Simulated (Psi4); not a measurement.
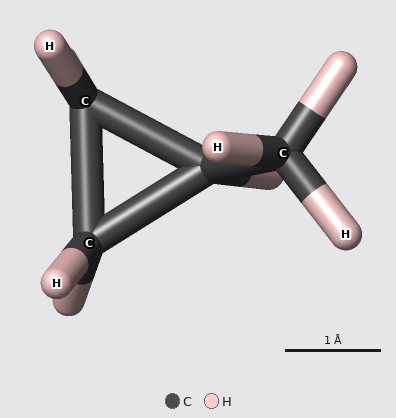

*The structure as given in the input (stick view, seen at a tilt).*

## C₄H₈: single-point calculation

- system: C₄H₈, multiplicity 3
- method: B3LYP/6-31G*, UKS (Psi4 1.11)

The geometry is that of the parent species in another charge or spin state. The geometry comes from this level: PBE0-D4/def2-TZVP.

The input (run.py)
```python
import psi4

psi4.set_memory(1600000000)
psi4.set_num_threads(1)
psi4.set_output_file('c4h8.out', False)

with open('c4h8.xyz') as f:
    atoms = ''.join(f.readlines()[2:])
mol = psi4.geometry('0 3\n' + atoms + 'symmetry c1')

psi4.set_options({
    'reference': 'uks',
    'puream': False,
    'e_convergence': 1e-09,
    'd_convergence': 1e-08,
    'scf_type': 'pk',
    'dft_radial_points': 99,
    'dft_spherical_points': 590,
    'maxiter': 200,
})

e_tot = psi4.energy('b3lyp/6-31G*')
print(f'b3lyp/6-31G* energy: {e_tot:.10f} Eh')
```

File c4h8.xyz
```
12
C4H8
C     -0.930100     1.036200    -0.440400
C     -0.402900    -0.134500     0.337700
C      1.045700    -0.195600     0.710600
C      0.495500    -1.131900    -0.325100
H     -1.829400     0.769600    -1.002800
H     -1.181000     1.872900     0.217600
H     -0.184100     1.390700    -1.157200
H     -1.092100    -0.541300     1.071500
H      1.317400    -0.603500     1.676300
H      1.683100     0.612900     0.371600
H      0.763100    -0.952500    -1.360100
H      0.391900    -2.178100    -0.065700
```

Run as:
```bash
python run.py
```

What the program printed
```
Psi4 1.11 release

   => Loading Basis Set <=

    Name: 6-31G*
    Role: ORBITAL
    Keyword: BASIS

         ---------------------------------------------------------
                                   SCF
                              UKS Reference
                        1 Threads,   1525 MiB Core
         ---------------------------------------------------------

  ==> Geometry <==

    Molecular point group: c1
    Full point group: C1

    Geometry (in Angstrom), charge = 0, multiplicity = 3:

       Center              X                  Y                   Z               Mass
    ------------   -----------------  -----------------  -----------------  -----------------
         C           -0.972307712939     1.120676981781    -0.496459710351    12.000000000000
         C           -0.445107712939    -0.050023018219     0.281640289649    12.000000000000
         C            1.003492287061    -0.111123018219     0.654540289649    12.000000000000
         C            0.453292287061    -1.047423018219    -0.381159710351    12.000000000000
         H           -1.871607712939     0.854076981781    -1.058859710351     1.007825032230
         H           -1.223207712939     1.957376981781     0.161540289649     1.007825032230
         H           -0.226307712939     1.475176981781    -1.213259710351     1.007825032230
         H           -1.134307712939    -0.456823018219     1.015440289649     1.007825032230
         H            1.275192287061    -0.519023018219     1.620240289649     1.007825032230
         H            1.640892287061     0.697376981781     0.315540289649     1.007825032230
         H            0.720892287061    -0.868023018219    -1.416159710351     1.007825032230
         H            0.349692287061    -2.093623018219    -0.121759710351     1.007825032230

  Running in c1 symmetry.

  Rotational constants: A =      0.52558  B =      0.21394  C =      0.18801 [cm^-1]
  Rotational constants: A =  15756.50620  B =   6413.84360  C =   5636.48135 [MHz]
  Nuclear repulsion =  124.789240527164395

  Charge       = 0
  Multiplicity = 3
  Electrons    = 32
  Nalpha       = 17
  Nbeta        = 15

  ==> Algorithm <==

  SCF Algorithm Type is PK.
  DIIS enabled.
  MOM disabled.
  Fractional occupation disabled.
  Guess Type is SAD.
  Energy threshold   = 1.00e-09
  Density threshold  = 1.00e-08
  Integral threshold = 1.00e-12

  ==> Primary Basis <==

  Basis Set: 6-31G*
    Blend: 6-31G*
    Number of shells: 40
    Number of basis functions: 76
    Number of Cartesian functions: 76
    Spherical Harmonics?: false
    Max angular momentum: 2

  ==> DFT Potential <==

   => LibXC <=

    Version 7.1.2

   => Composite Functional: B3LYP <=

    B3LYP Hyb-GGA Exchange-Correlation Functional

    Deriv               =              1
    GGA                 =           TRUE
    Meta                =          FALSE

    Exchange Hybrid     =           TRUE
    MP2 Hybrid          =          FALSE

   => Exchange Functionals <=

    0.0800   Slater exchange
    0.7200         Becke 88

   => Exact (HF) Exchange <=

    0.2000               HF

   => Correlation Functionals <=

    0.1900   Vosko, Wilk & Nusair (VWN5_RPA)
    0.8100   Lee, Yang & Parr

   => LibXC Density Thresholds  <==

    XC_HYB_GGA_XC_B3LYP:  1.00E-15

   => Molecular Quadrature <=

    Radial Scheme          =       TREUTLER
    Pruning Scheme         =           NONE
    Nuclear Scheme         =       TREUTLER

    Blocking Scheme        =         OCTREE
    BS radius alpha        =              1
    Pruning alpha          =              1
    Radial Points          =             99
    Spherical Points       =            590
    Total Points           =         653424
    Total Blocks           =           4606
    Max Points             =            256
    Max Functions          =             76
    Weights Tolerance      =       1.00E-15

  ==> Integral Setup <==

  Using in-core PK algorithm.
   Calculation information:
      Number of atoms:                  12
      Number of AO shells:              40
      Number of primitives:             92
      Number of atomic orbitals:        76
      Number of basis functions:        76

      Integral cutoff                 1.00e-12
      Number of threads:                 1

  Performing in-core PK
  Using 8564402 doubles for integral storage.
  We computed 331597 shell quartets total.
  Whereas there are 336610 unique shell quartets.

  ==> DiskJK: Disk-Based J/K Matrices <==

    J tasked:                  Yes
    K tasked:                  Yes
    wK tasked:                  No
    Memory [MiB]:              254
    Schwarz Cutoff:          1E-12

  Cached 50.0% of DFT collocation blocks in 0.633 [GiB].

  Minimum eigenvalue in the overlap matrix is 4.4717626400E-03.
  Reciprocal condition number of the overlap matrix is 5.8444137553E-04.
    Using symmetric orthogonalization.

  ==> Pre-Iterations <==

  SCF Guess: Superposition of Atomic Densities via on-the-fly atomic UHF (no occupation information).

   -------------------------
    Irrep   Nso     Nmo
   -------------------------
     A         76      76
   -------------------------
    Total      76      76
   -------------------------

  ==> Iterations <==

                        Total Energy        Delta E     RMS |[F,P]|

   @UKS iter SAD:  -156.78835119580265   -1.56788e+02   0.00000e+00
   @UKS iter   1:  -156.49378987117802    2.94561e-01   1.07865e-02 ADIIS/DIIS
   @UKS iter   2:  -156.08458292684975    4.09207e-01   1.51350e-02 ADIIS/DIIS
   @UKS iter   3:  -156.82413062679839   -7.39548e-01   3.47596e-03 ADIIS/DIIS
   @UKS iter   4:  -156.86650519570307   -4.23746e-02   9.73728e-04 ADIIS/DIIS
   @UKS iter   5:  -156.86953248389307   -3.02729e-03   1.74576e-04 ADIIS/DIIS
   @UKS iter   6:  -156.86970903264472   -1.76549e-04   7.31543e-05 DIIS
   @UKS iter   7:  -156.86974782534128   -3.87927e-05   4.04376e-05 DIIS
   @UKS iter   8:  -156.86976069732805   -1.28720e-05   1.56768e-05 DIIS
   @UKS iter   9:  -156.86976367755031   -2.98022e-06   5.49749e-06 DIIS
   @UKS iter  10:  -156.86976551118616   -1.83364e-06   4.27326e-06 DIIS
   @UKS iter  11:  -156.86976606744216   -5.56256e-07   4.60385e-06 DIIS
   @UKS iter  12:  -156.86976402899353    2.03845e-06   3.34066e-06 DIIS
   @UKS iter  13:  -156.86976362292404    4.06069e-07   1.25434e-06 DIIS
   @UKS iter  14:  -156.86976367229659   -4.93725e-08   7.52029e-07 DIIS
   @UKS iter  15:  -156.86976371975078   -4.74542e-08   6.33181e-07 DIIS
   @UKS iter  16:  -156.86976373971129   -1.99605e-08   6.37960e-07 DIIS
   @UKS iter  17:  -156.86976365887571    8.08356e-08   5.24641e-07 DIIS
   @UKS iter  18:  -156.86976353846640    1.20409e-07   2.32016e-07 DIIS
   @UKS iter  19:  -156.86976353349286    4.97354e-09   8.70635e-08 DIIS
   @UKS iter  20:  -156.86976353352222   -2.93596e-11   6.37350e-08 DIIS
   @UKS iter  21:  -156.86976353362653   -1.04308e-10   6.20446e-08 DIIS
   @UKS iter  22:  -156.86976353381604   -1.89516e-10   5.87968e-08 DIIS
   @UKS iter  23:  -156.86976353415676   -3.40719e-10   5.64120e-08 DIIS
   @UKS iter  24:  -156.86976353524716   -1.09040e-09   5.54391e-08 DIIS
   @UKS iter  25:  -156.86976353692930   -1.68214e-09   5.18816e-08 DIIS
   @UKS iter  26:  -156.86976353705748   -1.28182e-10   5.54286e-08 DIIS
   @UKS iter  27:  -156.86976352789873    9.15875e-09   3.34044e-08 DIIS
   @UKS iter  28:  -156.86976352592657    1.97215e-09   2.21758e-08 DIIS
   @UKS iter  29:  -156.86976352567925    2.47326e-10   1.38351e-08 DIIS
   @UKS iter  30:  -156.86976352565679    2.24532e-11   1.30843e-08 DIIS
   @UKS iter  31:  -156.86976352566765   -1.08571e-11   1.35132e-08 DIIS
   @UKS iter  32:  -156.86976352560697    6.06803e-11   1.09487e-08 DIIS
   @UKS iter  33:  -156.86976352554939    5.75824e-11   5.73557e-09 DIIS
  Energy and wave function converged.

  ==> Post-Iterations <==

   Electrons on quadrature grid:
      Nalpha   =   17.0000007590 ; deviation = 7.590e-07
      Nbeta    =   15.0000008068 ; deviation = 8.068e-07
      Ntotal   =   32.0000015658 ; deviation = 1.566e-06

   @Spin Contamination Metric:   6.475669355E-03
   @S^2 Expected:                2.000000000E+00
   @S^2 Observed:                2.006475669E+00
   @S   Expected:                1.000000000E+00
   @S   Observed:                1.000000000E+00

    Orbital Energies [Eh]
    ---------------------

    Alpha Occupied:

       1A    -10.213826     2A    -10.183161     3A    -10.176625
       4A    -10.176315     5A     -0.891887     6A     -0.720088
       7A     -0.612105     8A     -0.582993     9A     -0.504926
      10A     -0.463984    11A     -0.427941    12A     -0.397156
      13A     -0.363861    14A     -0.360831    15A     -0.325904
      16A     -0.306411    17A      0.062441

    Alpha Virtual:

      18A      0.092820    19A      0.106385    20A      0.135392
      21A      0.152094    22A      0.164820    23A      0.167646
      24A      0.174554    25A      0.228721    26A      0.250553
      27A      0.253865    28A      0.300061    29A      0.471752
      30A      0.507470    31A      0.516420    32A      0.552806
      33A      0.588935    34A      0.603113    35A      0.619619
      36A      0.636479    37A      0.700009    38A      0.708286
      39A      0.772109    40A      0.793903    41A      0.844567
      42A      0.874838    43A      0.886195    44A      0.893941
      45A      0.942245    46A      0.950302    47A      0.953601
      48A      0.969310    49A      1.038185    50A      1.219718
      51A      1.285863    52A      1.352685    53A      1.599255
      54A      1.621793    55A      1.733447    56A      1.822393
      57A      1.825820    58A      1.880297    59A      1.915960
      60A      1.966235    61A      2.075517    62A      2.095920
      63A      2.157165    64A      2.278043    65A      2.278620
      66A      2.324174    67A      2.387107    68A      2.493161
      69A      2.560220    70A      2.596260    71A      2.690135
      72A      2.772551    73A      4.109230    74A      4.249227
      75A      4.393544    76A      4.483032

    Beta Occupied:

       1A    -10.200545     2A    -10.183546     3A    -10.168186
       4A    -10.167856     5A     -0.860163     6A     -0.710996
       7A     -0.575454     8A     -0.557172     9A     -0.491014
      10A     -0.449256    11A     -0.402991    12A     -0.392102
      13A     -0.354386    14A     -0.354241    15A     -0.267278

    Beta Virtual:

      16A     -0.187943    17A      0.100273    18A      0.110128
      19A      0.143771    20A      0.162255    21A      0.171249
      22A      0.171950    23A      0.183488    24A      0.205743
      25A      0.234630    26A      0.260526    27A      0.273676
      28A      0.311304    29A      0.479814    30A      0.511958
      31A      0.536582    32A      0.562492    33A      0.610915
      34A      0.630368    35A      0.659326    36A      0.661726
      37A      0.716138    38A      0.748076    39A      0.781180
      40A      0.804064    41A      0.852638    42A      0.880602
      43A      0.893452    44A      0.905179    45A      0.957317
      46A      0.957840    47A      0.961584    48A      0.983190
      49A      1.052678    50A      1.229106    51A      1.306444
      52A      1.376612    53A      1.621984    54A      1.656151
      55A      1.747998    56A      1.833516    57A      1.868019
      58A      1.904535    59A      1.954072    60A      1.980799
      61A      2.100830    62A      2.120219    63A      2.173560
      64A      2.287540    65A      2.318915    66A      2.340730
      67A      2.428477    68A      2.510345    69A      2.578174
      70A      2.609069    71A      2.701332    72A      2.825063
      73A      4.128350    74A      4.256601    75A      4.415999
      76A      4.510464

    Final Occupation by Irrep:
              A
    DOCC [    15 ]
    SOCC [     2 ]
    NA   [    17 ]
    NB   [    15 ]

  @UKS Final Energy:  -156.86976352554939

   => Energetics <=

    Nuclear Repulsion Energy =            124.7892405271643952
    One-Electron Energy =                -456.1453997008728720
    Two-Electron Energy =                 194.5055050836548389
    DFT Exchange-Correlation Energy =     -20.0191094354957535
    Empirical Dispersion Energy =           0.0000000000000000
    VV10 Nonlocal Energy =                  0.0000000000000000
    Total Energy =                       -156.8697635255493879

  UHF NO Occupations:
  HONO-2 :   15  A 1.9987623
  HONO-1 :   16  A 1.0000000
  HONO-0 :   17  A 1.0000000
  LUNO+0 :   18  A 0.0012377
  LUNO+1 :   19  A 0.0008069
  LUNO+2 :   20  A 0.0003346
  LUNO+3 :   21  A 0.0002476

Computation Completed

Properties will be evaluated at   0.000000,   0.000000,   0.000000 [a0]

Properties computed using the SCF density matrix

 Multipole Moments:

 ------------------------------------------------------------------------------------
     Multipole            Electronic (a.u.)      Nuclear  (a.u.)        Total (a.u.)
 ------------------------------------------------------------------------------------

 L = 1.  Multiply by 2.5417464519 to convert [e a0] to [Debye]
 Dipole X            :          0.2619880           -0.4394498           -0.1774618
 Dipole Y            :         -0.9231040            0.9810767            0.0579727
 Dipole Z            :          0.6953653           -0.6536765            0.0416887
 Magnitude           :                                                    0.1912890

 ------------------------------------------------------------------------------------

	total time  =         61 seconds =       1.02 minutes
```

Standard output
```
b3lyp/6-31G* energy: -156.8697635255 Eh
```

Key numbers

- outcome: converged
- total energy: −156.869764 hartree
- basis functions: 76
- ⟨S²⟩: 2.006
- dipole moment: 0.49 D
- hardware: 1 thread of Intel Xeon (Granite Rapids), 16 GiB of memory available, shared host
- wall time: 62 s
- peak memory: 0.97 GiB

Remarks

The record of the run, not the program, notes: positive occupied level.
